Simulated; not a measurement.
## Electronic structure of C4H11Cl2InSi in real space

| atom | x (Å) | y (Å) | z (Å) |
| --- | --- | --- | --- |
| C | 0.6103 | 1.2800 | -1.8924 |
| Si | 0.0714 | 0.1331 | -0.5148 |
| C | 1.5079 | -0.9592 | 0.0026 |
| C | -1.3683 | -0.9269 | -1.0600 |
| C | -0.4641 | 1.1573 | 0.9729 |
| In | -0.5585 | -0.0507 | 2.7160 |
| Cl | 0.7624 | 0.2152 | 4.6105 |
| Cl | -1.9401 | -1.9166 | 2.9123 |
| H | 1.4571 | 1.8988 | -1.5843 |
| H | 0.9152 | 0.7110 | -2.7752 |
| H | -0.2026 | 1.9477 | -2.1894 |
| H | 1.2001 | -1.7259 | 0.7228 |
| H | 1.9242 | -1.4899 | -0.8580 |
| H | 2.3174 | -0.3774 | 0.4527 |
| H | -2.2133 | -0.3106 | -1.3786 |
| H | -1.7151 | -1.5783 | -0.2528 |
| H | -1.0846 | -1.5628 | -1.9029 |
| H | 0.2370 | 1.9645 | 1.1984 |
| H | -1.4563 | 1.5905 | 0.8203 |

Geometry: PBE0-D4/def2-TZVP; core potentials replace the inner electrons of In.

All numbers below come from RKS PBE0-D4/def2-TZVPP.

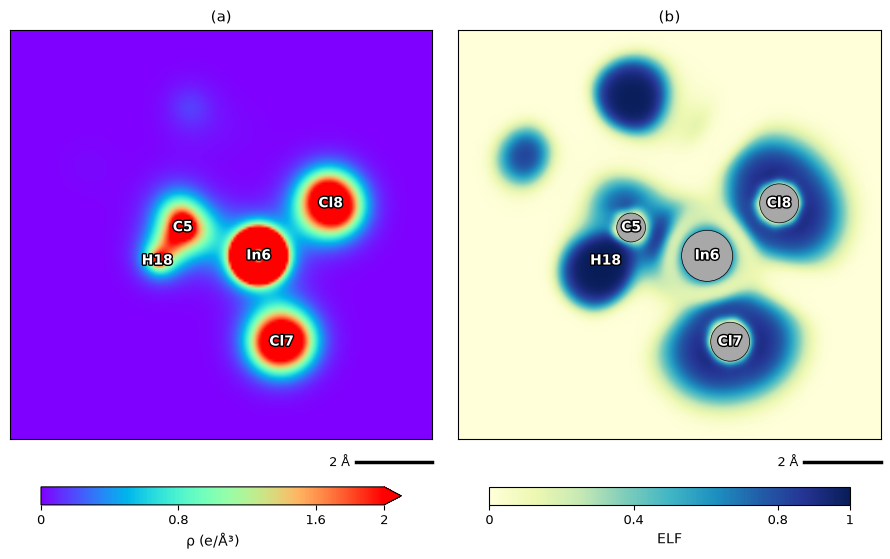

Figure 1. (a) electron density; (b) ELF on the plane of atoms Cl7, In6 and Cl8. Grey discs cover the atomic cores in the ELF map.

Q: What does the map show?

A: The section cuts through C, In, Cl and H sites.
C–In (2.12 Å): ρ at the midpoint is about 0.7 e/Å³; the ELF peaks at about 0.85 in the valence shell of C, 0.7 Å from its nucleus, and drops to about 0.20 between the two atoms.
In–Cl (2.32 Å): ρ at the midpoint is about 0.59 e/Å³; the ELF peaks at about 0.80 in the valence shell of Cl, 0.8 Å from its nucleus, and drops to about 0.15 between the two atoms.
C–H (1.09 Å): ρ at the midpoint is about 1.9 e/Å³; the ELF climbs to about 1 towards the hydrogen, as it does in any bond to H (a covalent bond by its length).
The ELF also peaks beside Cl7 and Cl8, away from the bonds: lone-pair regions.

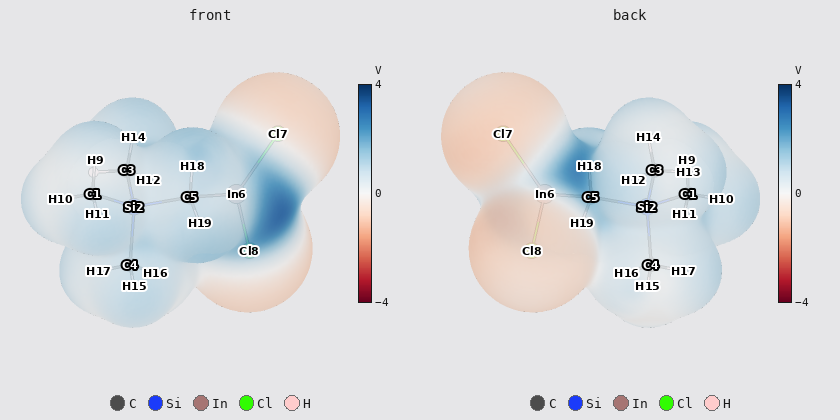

Figure 2. The molecular electrostatic potential painted on the density surface at 0.002 e/bohr³, seen from the front and from behind; red is negative and blue positive.

Q: Where is the surface potential most negative and most positive?

A: The most negative region (about −0.9 V) lies over Cl7 and Cl8, the most positive (about +2.9 V) over In6.

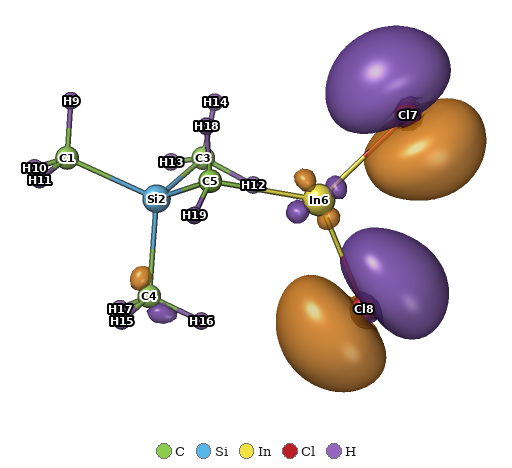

Figure 3. The HOMO−1 at ±0.08 Å⁻³ᐟ² (orange and purple are the two phases), seen at a tilt.

Q: What is the character of this orbital?

A: Its weight (Hirshfeld) is mainly on Cl7 (about 50 %) and Cl8 (about 45 %); largely a combination of lone pairs on Cl7 and Cl8. Its energy is −8.62 eV.

Cost: the PBE0-D4/def2-TZVPP single point behind this (19 atoms in its input) took 4.2 s (wall time) on one NVIDIA H100 GPU, with 4 threads of AMD EPYC 7R13. Launch command: `dft run in.yaml --threads 4 --pin off --events-out ev --progress --plain --max-ram 66560MiB --backend cuda --devices 0, --max-vram 37GiB`. The host and GPU were shared, so the time is rough. The program was a development build.
